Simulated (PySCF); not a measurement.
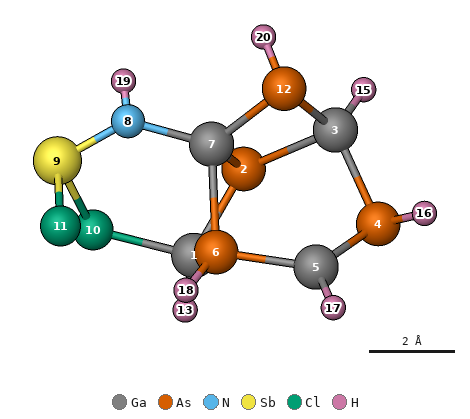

Figure 1. The structure as given in the input (ball-and-stick view, seen at a tilt; atoms are numbered from 1 in the order of the input). Sticks mark near contacts.

**NMR shielding calculation, with input and output: Ga4SbAs4NH8Cl2**

- system: Ga4SbAs4NH8Cl2
- method: GIAO KT2/def2-SVP NMR shielding, non-relativistic, gas phase (PySCF 2.14.0)

The geometry comes from this level: GFN1-xTB. Figures and captions count atoms from 1; the log counts them from 0 in places.

**Input**
```
{"job": {"kind": "nmr", "xc": "KT2", "basis": "def2-SVP", "pop": true}, "charge": 0, "multiplicity": 1}
Ga    -2.113885    -0.282712    -1.097193
As    -1.205152     1.463324     0.250768
Ga     1.317484     2.540182     0.151031
As     1.370981     2.455062    -2.295994
Ga     1.562588     0.115500    -2.592994
As     0.112304    -1.286273    -1.258934
Ga     0.382985    -0.248414     1.100738
N     -0.406438    -1.602625     2.440421
Sb    -1.917172    -2.865086     2.310397
Cl    -3.226314    -1.820848     0.470483
Cl    -0.862375    -4.382240     0.876174
As     2.460470     0.851049     1.552447
H     -3.280879    -0.339691    -2.175229
H     -2.268725     1.775973     1.274479
H      1.018240     4.019402     0.731425
H      2.839570     2.734872    -2.541796
H      2.524012    -0.645626    -3.642818
H      0.278946    -2.694062    -1.772192
H     -0.493130    -1.151113     3.347021
H      1.906489     1.363326     2.871766
```

The first line tells a small driver script what to run in PySCF; the rest is the geometry in Å.

Run on 1 CPU thread, shared host.

Run as:
```bash
OMP_NUM_THREADS=1 python <driver script> task.json out
```

**What the program printed**
```
coarse grid: 104552 points
cycle   1  E = -17927.9495625558  dE = -1.842e+01  |g| = 4.388e+00  |ddm| = 1.300e+01
cycle   2  E = -17620.8612674836  dE =  3.071e+02  |g| = 1.881e+01  |ddm| = 7.330e+01
cycle   3  E = -17768.8330671938  dE = -1.480e+02  |g| = 1.302e+01  |ddm| = 6.388e+01
cycle   4  E = -17932.4576215211  dE = -1.636e+02  |g| = 3.165e+00  |ddm| = 2.820e+01
cycle   5  E = -17924.1304385024  dE =  8.327e+00  |g| = 5.250e+00  |ddm| = 1.095e+01
cycle   6  E = -17937.6960936957  dE = -1.357e+01  |g| = 1.848e+00  |ddm| = 7.873e+00
cycle   7  E = -17929.0854723748  dE =  8.611e+00  |g| = 3.150e+00  |ddm| = 7.034e+00
cycle   8  E = -17938.6489462701  dE = -9.563e+00  |g| = 3.889e-01  |ddm| = 6.995e+00
cycle   9  E = -17938.6541040447  dE = -5.158e-03  |g| = 4.027e-01  |ddm| = 1.247e+00
cycle  10  E = -17938.7069648986  dE = -5.286e-02  |g| = 1.123e-01  |ddm| = 7.348e-01
cycle  11  E = -17938.7092869812  dE = -2.322e-03  |g| = 9.823e-02  |ddm| = 2.389e-01
cycle  12  E = -17938.7114894438  dE = -2.202e-03  |g| = 5.089e-02  |ddm| = 1.764e-01
cycle  13  E = -17938.7123891759  dE = -8.997e-04  |g| = 1.566e-02  |ddm| = 1.165e-01
cycle  14  E = -17938.7124517040  dE = -6.253e-05  |g| = 6.405e-03  |ddm| = 3.068e-02
cycle  15  E = -17938.7124614061  dE = -9.702e-06  |g| = 2.621e-03  |ddm| = 1.280e-02
final grid: 196960 points
cycle  16  E = -17938.7124764028  dE =  9.107e-06  |g| = 5.698e-03  |ddm| = 1.549e-02
cycle  17  E = -17938.7124233624  dE =  5.304e-05  |g| = 1.334e-02  |ddm| = 3.242e-02
cycle  18  E = -17938.7124878858  dE = -6.452e-05  |g| = 1.228e-03  |ddm| = 2.308e-02
cycle  19  E = -17938.7124882402  dE = -3.544e-07  |g| = 4.603e-04  |ddm| = 2.002e-03
cycle  20  E = -17938.7124882971  dE = -5.690e-08  |g| = 1.076e-04  |ddm| = 6.368e-04
cycle  21  E = -17938.7124883005  dE = -3.354e-09  |g| = 1.960e-05  |ddm| = 1.696e-04
cycle  22  E = -17938.7124883005  dE = -7.276e-11  |g| = 5.683e-06  |ddm| = 3.813e-05
```

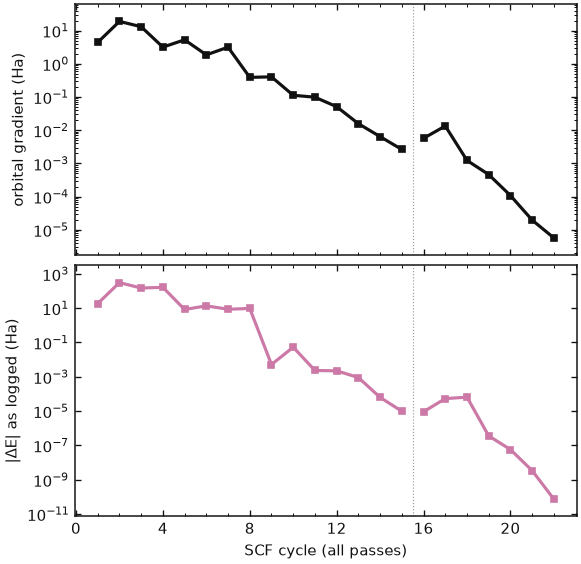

Figure 2. Convergence of the self-consistent field: orbital gradient and size of the energy change against the SCF cycle. The dotted line marks the change from a coarse to the final integration grid. The first 15 cycles use a coarse grid, the final grid takes over at cycle 16, and the field converges after 22 cycles in all.

```
converged SCF energy = -17938.7124883005

GIAO shielding tensors (ppm)
atom      isotropic    diamagn.    paramagn.     s11        s22        s33       span
  0 Ga    1532.188    2645.625   -1113.437   1454.718   1520.913   1620.932    166.214
  1 As    1722.444    2889.118   -1166.674   1505.812   1794.087   1867.431    361.619
  2 Ga    1503.097    2642.629   -1139.532   1440.977   1502.783   1565.529    124.552
  3 As    1811.141    2880.323   -1069.182   1495.274   1898.596   2039.553    544.279
  4 Ga    1192.924    2643.555   -1450.631    771.725   1276.120   1530.926    759.201
  5 As    1740.742    2888.266   -1147.524   1661.283   1729.100   1831.842    170.558
  6 Ga    1580.123    2647.929   -1067.806   1476.007   1561.479   1702.883    226.877
  7 N       97.388     316.044    -218.656    -52.623    169.028    175.759    228.383
  8 Sb         nan         nan         nan        nan        nan        nan        nan
  9 Cl     828.192    1150.964    -322.772    606.937    888.277    989.361    382.424
 10 Cl     656.781    1149.723    -492.942    421.370    717.568    831.405    410.034
 11 As    1752.111    2881.682   -1129.571   1397.126   1814.181   2045.026    647.900
 12 H       24.327      27.616      -3.289     16.314     19.629     37.038     20.725
 13 H       26.719      32.262      -5.543     19.954     22.234     37.968     18.014
 14 H       24.179      27.322      -3.143     17.767     19.194     35.575     17.808
 15 H       28.421      27.429       0.993     21.749     22.214     41.301     19.552
 16 H       22.360      27.361      -5.001     16.953     17.352     32.774     15.820
 17 H       25.683      31.357      -5.674     16.446     21.267     39.337     22.891
 18 H       27.246      30.804      -3.558     21.979     28.112     31.647      9.669
 19 H       28.583      30.191      -1.608     22.501     24.863     38.386     15.885
```

**Key numbers**

```csv
quantity,value
outcome,converged
total energy,−17938.712488 hartree
HOMO,−5.33 eV
LUMO,−3.29 eV
dipole moment,4.46 D
wall time,8.7 min
peak memory,2.8 GiB
```

**Remarks**

Spin–orbit coupling is left out, which matters for the heavy atoms.

Hardware used: one thread of Arm Neoverse V1. The machine was shared with other jobs.
